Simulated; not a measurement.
# Geometry relaxation, with input and output: SiNH6Cl (part 1 of 2)

System: SiNH6Cl.
Method: RKS PBE/def2-SVP.

The input holds or restrains some coordinates. It belongs to a series of runs on one base structure; here: pulled along the bonds that form and break, towards end B. Figures and captions count atoms from 1; the log counts them from 0 in places.

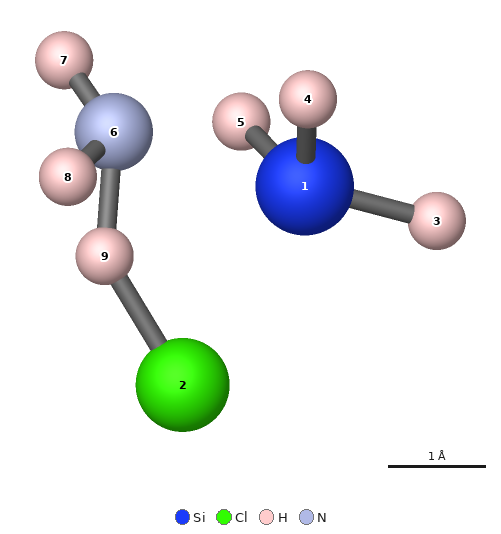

The starting structure (ball-and-stick view, seen at a tilt; atoms are numbered from 1 in the order of the input).

### Input file
```yaml
crystal:
  periodic: [false, false, false]
  atoms:
    - { symbol: Si, position_ang: [0.0, 0.0, 0.0] }
    - { symbol: Cl, position_ang: [0.0, 0.0, 2.48] }
    - { symbol: H, position_ang: [1.3768, 0.0, -0.4862] }
    - { symbol: H, position_ang: [-0.6877, 1.1914, -0.4862] }
    - { symbol: H, position_ang: [-0.6877, -1.1914, -0.4862] }
    - { symbol: "N", position_ang: [-2.0118, 0.0, 0.6685] }
    - { symbol: H, position_ang: [-2.7319, -0.6071, 0.1822] }
    - { symbol: H, position_ang: [-2.2977, 0.6071, 1.489] }
    - { symbol: H, position_ang: [-1.4105, 0.0, 1.8139] }
basis:
  gaussian: { orbitals: def2-SVP }
hamiltonian:
  xc: pbe
relax:
  f_tol: 0.15
  max_steps: 25
  restrain:
    - { distance: [0, 5], at: 1.82, k: 30.0 }
    - { distance: [8, 1], at: 1.37, k: 30.0 }
    - { distance: [0, 1], at: 3.33, k: 30.0 }
    - { distance: [8, 5], at: 2.26, k: 30.0 }
output:
  orbitals: {}
```

Run on 1 thread of Intel Xeon (Granite Rapids), 32 GiB of memory available, shared host.

Launch command:
```bash
dft run input.yaml --threads 1 --pin off --max-ram 2048MiB --backend cpu --events-out ev --progress --plain --runs-dir out
```

### What the program printed
```
The last accepted step is kept in [file] (removed where the run ends without a failure and the disk answers)
Engine: dft, x86_64-unknown-linux-gnu
Functional definition: PBE
  parameter kappa = 0.804
  parameter beta = 0.06672455060314922
  exchange = pbe_x(kappa = kappa, mu = beta*pi^2/3)
  correlation = pbe_c(beta = beta)
911 factors; their error is unknown
mean field evaluation 1: about -21958.1164 eV, gradient 6.1e1 eV
mean field evaluation 2: about -21894.4745 eV, gradient 1.4e2 eV
mean field evaluation 4: about -21965.8756 eV, gradient 9.6e0 eV
mean field evaluation 8: about -21966.1017 eV, gradient 2.6e-1 eV
mean field evaluation 16: about -21966.0426 eV, gradient 1.7e-4 eV
mean field -21966.04258715 eV, -807.2371759595 hartree, gradient 5.8e-5 eV, S^2 0.000000; 0 other end points of the search recorded, 0 dependent functions left out
the calculation of the forces begins
reference -21966.04261974 eV, -807.2371771570 hartree; 22, 22 occupied and 58, 58 virtual orbitals, 911 factors
relax step   1: F+E_penalty+E_count = -21966.04258715 eV  Δ(F+E_penalty+E_count) = +0.000e0 eV  max|allowed force component| = 2.905e0 eV/Å  E_restraint = 26.73570346 eV  max|allowed force component, restraints' pulls added| = 2.685e1 eV/Å  Δτ_max = 0.0000 Å  (26 SCF iters, accepted)
  distance Si 0 - N 5 = 2.1200 Å
  distance H 8 - Cl 1 = 1.5599 Å
  distance Si 0 - Cl 1 = 2.4800 Å
  distance H 8 - N 5 = 1.2936 Å
these checks for a lower state are left out or cut short: starts, cluster_reference, orbital_swaps, neighbouring_geometries, increment
911 factors; their error is unknown
mean field -21965.92075009 eV, -807.2326985301 hartree, gradient 2.2e-5 eV, S^2 0.000000; 0 other end points of the search recorded, 0 dependent functions left out
[... from here on the field's lines of each further geometry are left out, up to the last ...]
relax step   2: F+E_penalty+E_count = -21965.92075009 eV  Δ(F+E_penalty+E_count) = +1.218e-1 eV  max|allowed force component| = 3.556e0 eV/Å  E_restraint = 11.74531691 eV  max|allowed force component, restraints' pulls added| = 1.900e1 eV/Å  Δτ_max = 0.1947 Å  (32 SCF iters, accepted)
relax step   3: F+E_penalty+E_count = -21965.98207961 eV  Δ(F+E_penalty+E_count) = -6.133e-2 eV  max|allowed force component| = 3.685e0 eV/Å  E_restraint = 3.41023033 eV  max|allowed force component, restraints' pulls added| = 9.929e0 eV/Å  Δτ_max = 0.1948 Å  (32 SCF iters, accepted)
relax step   4: F+E_penalty+E_count = -21966.84265407 eV  Δ(F+E_penalty+E_count) = -8.606e-1 eV  max|allowed force component| = 2.663e0 eV/Å  E_restraint = 0.23421470 eV  max|allowed force component, restraints' pulls added| = 2.354e0 eV/Å  Δτ_max = 0.1948 Å  (31 SCF iters, accepted)
relax step   5: F+E_penalty+E_count = -21967.86093400 eV  Δ(F+E_penalty+E_count) = -1.018e0 eV  max|allowed force component| = 1.334e0 eV/Å  E_restraint = 0.02738328 eV  max|allowed force component, restraints' pulls added| = 9.589e-1 eV/Å  Δτ_max = 0.1947 Å  (27 SCF iters, accepted)
relax step   6: F+E_penalty+E_count = -21968.45948021 eV  Δ(F+E_penalty+E_count) = -5.985e-1 eV  max|allowed force component| = 9.366e-1 eV/Å  E_restraint = 0.02412356 eV  max|allowed force component, restraints' pulls added| = 7.851e-1 eV/Å  Δτ_max = 0.1951 Å  (27 SCF iters, accepted)
relax step   7: F+E_penalty+E_count = -21968.86713899 eV  Δ(F+E_penalty+E_count) = -4.077e-1 eV  max|allowed force component| = 9.398e-1 eV/Å  E_restraint = 0.02449564 eV  max|allowed force component, restraints' pulls added| = 6.536e-1 eV/Å  Δτ_max = 0.1949 Å  (27 SCF iters, accepted)
relax step   8: F+E_penalty+E_count = -21969.09999821 eV  Δ(F+E_penalty+E_count) = -2.329e-1 eV  max|allowed force component| = 8.362e-1 eV/Å  E_restraint = 0.03148200 eV  max|allowed force component, restraints' pulls added| = 7.303e-1 eV/Å  Δτ_max = 0.1997 Å  (26 SCF iters, accepted)
relax step   9: F+E_penalty+E_count = -21969.24778664 eV  Δ(F+E_penalty+E_count) = -1.478e-1 eV  max|allowed force component| = 8.284e-1 eV/Å  E_restraint = 0.03086719 eV  max|allowed force component, restraints' pulls added| = 5.223e-1 eV/Å  Δτ_max = 0.1996 Å  (27 SCF iters, accepted)
relax step  10: F+E_penalty+E_count = -21969.31735557 eV  Δ(F+E_penalty+E_count) = -6.957e-2 eV  max|allowed force component| = 7.025e-1 eV/Å  E_restraint = 0.03321163 eV  max|allowed force component, restraints' pulls added| = 6.355e-1 eV/Å  Δτ_max = 0.1999 Å  (31 SCF iters, accepted)
relax step  11: F+E_penalty+E_count = -21969.32958226 eV  Δ(F+E_penalty+E_count) = -1.223e-2 eV  max|allowed force component| = 9.422e-1 eV/Å  E_restraint = 0.02323316 eV  max|allowed force component, restraints' pulls added| = 9.662e-1 eV/Å  Δτ_max = 0.1947 Å  (28 SCF iters, accepted)
relax step  12: F+E_penalty+E_count = -21969.38421336 eV  Δ(F+E_penalty+E_count) = -5.463e-2 eV  max|allowed force component| = 5.529e-1 eV/Å  E_restraint = 0.02600479 eV  max|allowed force component, restraints' pulls added| = 2.663e-1 eV/Å  Δτ_max = 0.1915 Å  (26 SCF iters, accepted)
relax step  13: F+E_penalty+E_count = -21969.36385395 eV  Δ(F+E_penalty+E_count) = +2.036e-2 eV  max|allowed force component| = 1.248e0 eV/Å  E_restraint = 0.00999593 eV  max|allowed force component, restraints' pulls added| = 1.295e0 eV/Å  Δτ_max = 0.1956 Å  (27 SCF iters, rejected (line search))
the calculation of the forces begins
reference -21969.40411500 eV, -807.3607098294 hartree; 22, 22 occupied and 58, 58 virtual orbitals, 911 factors
relax step  14: F+E_penalty+E_count = -21969.40408140 eV  Δ(F+E_penalty+E_count) = -1.987e-2 eV  max|allowed force component| = 5.799e-1 eV/Å  E_restraint = 0.02164793 eV  max|allowed force component, restraints' pulls added| = 1.155e-1 eV/Å  Δτ_max = 0.0978 Å  (26 SCF iters, accepted)
  distance Si 0 - N 5 = 1.8020 Å
  distance H 8 - Cl 1 = 1.3405 Å
  distance Si 0 - Cl 1 = 3.3447 Å
  distance H 8 - N 5 = 2.2544 Å
911 factors; their error is unknown
mean field evaluation 128: about -21969.4041 eV, gradient 4.7e-4 eV
```

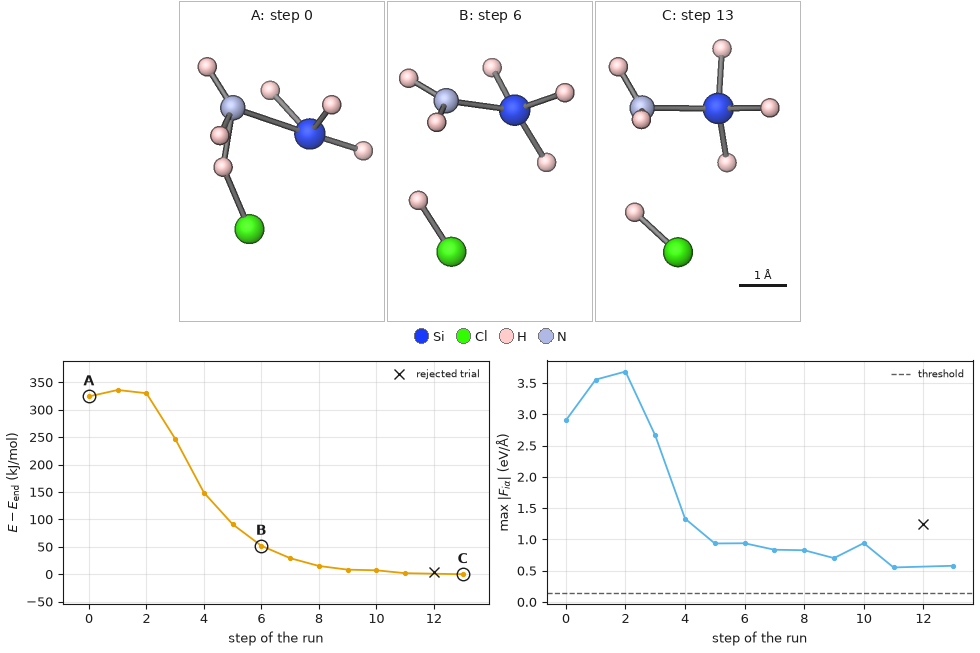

Frames of the restrained relaxation (ball-and-stick view, seen at a tilt) above the curves, on which the letters mark them (the first geometry is step 0 here and step 1 in the log).

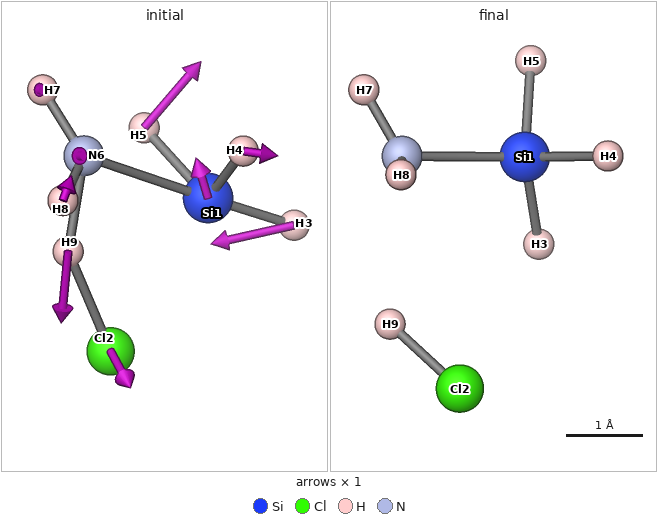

Before (left) and after (right) the restrained relaxation, at one scale (ball-and-stick view, seen at a tilt). The pink arrows give the displacements, at true length. The atom that moves furthest after the best rigid fit is H5 (1.18 Å). Largest moves by element: H 1.18 Å, Cl 0.82 Å, Si 0.60 Å, N 0.30 Å. Distances before and after: N6–H9 1.294 → 2.254 Å, Si1–N6 2.120 → 1.802 Å, Cl2–H9 1.560 → 1.340 Å, Si1–H4 1.459 → 1.510 Å. Among the angles that change: H3–Si1–N6 178.9° → 112.3°, H4–Si1–N6 70.0° → 112.2°, H5–Si1–N6 70.0° → 105.5°. The energy falls by 324.3 kJ/mol in 13 geometry steps. The largest force component goes from 2.9 to 0.58 eV/Å. The line search rejected the trial step at point 12 (counted from 0) and went back. (Atoms are counted from 1 in the order of the input.)

```
mean field -21969.40408140 eV, -807.3607085944 hartree, gradient 1.8e-5 eV, S^2 0.000000; 1 other end points of the search recorded, 0 dependent functions left out
the calculation of the forces begins
reference -21969.40411500 eV, -807.3607098294 hartree; 22, 22 occupied and 58, 58 virtual orbitals, 911 factors
Total energy: -21969.40411500 eV, -807.3607098294 hartree
Atom 0 at    -0.497150    -0.050734    -0.319933 Å, force    -0.553679    -0.061836    -0.067492 eV/Å
Atom 1 at     0.145089     0.713728     2.872239 Å, force    -0.484054    -0.488558     0.106520 eV/Å
Atom 2 at     0.727619    -0.593103     0.353813 Å, force    -0.030883    -0.025571    -0.060076 eV/Å
Atom 3 at    -0.265037     1.388635    -0.712979 Å, force     0.021508    -0.079114     0.066242 eV/Å
Atom 4 at    -0.755679    -0.848903    -1.578419 Å, force     0.050918     0.030563     0.065916 eV/Å
Atom 5 at    -1.977560    -0.250388     0.687942 Å, force     0.487371     0.146686    -0.064359 eV/Å
Atom 6 at    -2.748362    -0.727405     0.205049 Å, force     0.067601    -0.006996     0.062869 eV/Å
Atom 7 at    -2.344352     0.618903     1.098297 Å, force     0.067990    -0.095055    -0.055823 eV/Å
Atom 8 at    -0.735067    -0.250733     2.568990 Å, force     0.373229     0.579881    -0.053797 eV/Å
Dipole moment:    -0.420030    -0.073616    -0.136192 e Å
```

### Trajectory as extended XYZ (Å, eV, eV/Å), 12 of the 14 frames kept, from step=1 to step=14
```
9
Properties=species:S:1:pos:R:3:forces:R:3 step=1 energy=-21966.04259
Si    0.0000    0.0000    0.0000   -2.5997   0.4304   0.5079
Cl    0.0000    0.0000    2.4800    1.5770   0.2841  -0.4034
H     1.3768    0.0000   -0.4862    1.3362  -0.1224   0.6090
H    -0.6877    1.1914   -0.4862    0.9629   1.1821  -0.8372
H    -0.6877   -1.1914   -0.4862    0.6684  -1.1656  -0.7258
N    -2.0118    0.0000    0.6685   -0.0845   0.6461   2.5058
H    -2.7319   -0.6071    0.1822    0.5455   0.4739   1.5381
H    -2.2977    0.6071    1.4890   -2.3049   1.1761  -1.9386
H    -1.4105    0.0000    1.8139   -0.1009  -2.9048  -1.2559
9
Properties=species:S:1:pos:R:3:forces:R:3 step=2 energy=-21965.92075
Si   -0.0849    0.0046   -0.1431   -1.6696   0.2126   0.9024
Cl    0.0002    0.0036    2.6639   -0.0150   0.1553  -0.5803
H     1.3822   -0.0017   -0.4767    0.4523  -0.1642   0.8863
H    -0.6863    1.2253   -0.5099    0.5625   2.0654  -1.3539
H    -0.6899   -1.2227   -0.5073    0.2778  -1.8586  -1.3536
N    -2.0181    0.0313    0.5507    0.4146   1.4226   3.5557
H    -2.7369   -0.6133    0.1840    0.1218  -0.2627   0.7699
H    -2.3135    0.6072    1.4407   -0.7290  -0.2990  -2.4718
H    -1.3033   -0.0342    1.9728    0.5846  -1.2714  -0.3548
```

The PBE/def2-SVP relaxation behind this (9 atoms in its input) took 16 s on one thread of Intel Xeon 6975P-C (Granite Rapids). The machine was shared with other jobs. The program was a development build.
